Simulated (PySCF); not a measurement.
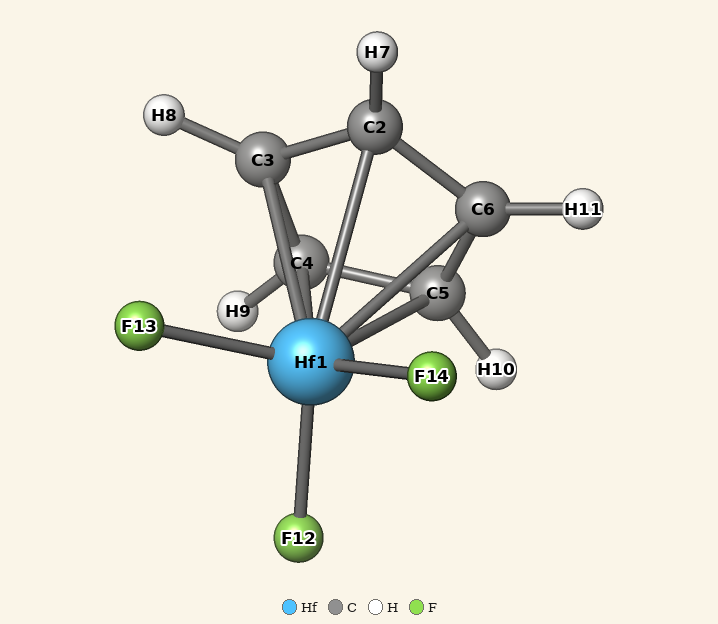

The species is neutral and a spin singlet. Computed geometry: PBE0-D3(BJ)/def2-SVP optimisation. No frequency run is at hand to confirm it as a minimum.

> What is the dihedral angle Hf1–C2–C6–C5?

66° in size, that is gauche.

Run time: the PBE0-D3(BJ)/def2-SVP geometry optimisation behind this (14 atoms in its input) took 3.9 min of wall time on one thread of Arm Neoverse V1, with a peak memory of 0.7 GiB. The host was shared, so the time is rough.
